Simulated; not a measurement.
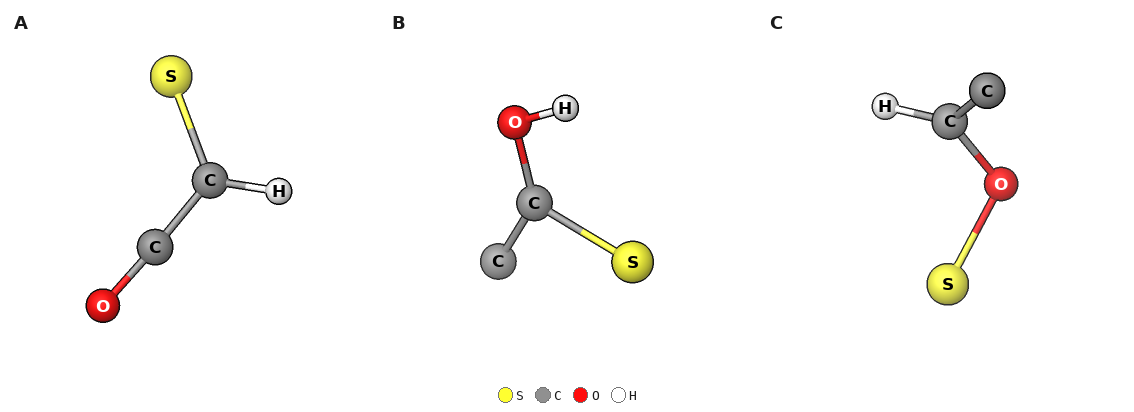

3 stationary structures of one formula. The species has charge −1 and is a spin singlet. Geometries: PBE-D4/def2-SVPD. Electronic energies: PBE-D4/def2-SVPD, without zero-point energy. No frequency run is at hand to confirm each as a minimum.

Which structure is the most stable?

A is lowest (Cs); B lies 57.3 kcal/mol above it (Cs), C lies 98.6 kcal/mol above it (C1).

Run times: 3 timed runs behind this (inputs of 5 atoms) needed 9.5 to 12 s of wall time each, on 2 threads of AMD EPYC 9R45. The hosts were shared, so the times are rough. The program was a development build.
